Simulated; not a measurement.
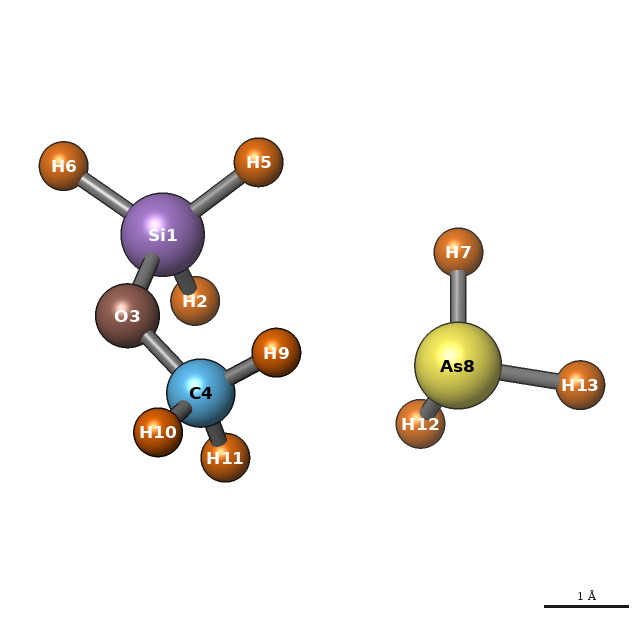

Atoms carry their numbers in the input. The geometry was computed by an optimisation with PBE0-D4/def2-TZVP.

Give these bond angles: H2–Si1–O3, O3–Si1–H5, O3–Si1–H6, Si1–O3–C4, O3–C4–H9, O3–C4–H10, O3–C4–H11.

| angle | degrees |
| --- | --- |
| H2–Si1–O3 | 111.3 |
| O3–Si1–H5 | 111.2 |
| O3–Si1–H6 | 106.4 |
| Si1–O3–C4 | 123.2 |
| O3–C4–H9 | 111.6 |
| O3–C4–H10 | 108.1 |
| O3–C4–H11 | 111.4 |

Time and hardware: a run of the PBE0-D4/def2-TZVP calculation behind this took 81 s of wall time on 8 threads of Arm Neoverse V1. Shared host; development build.
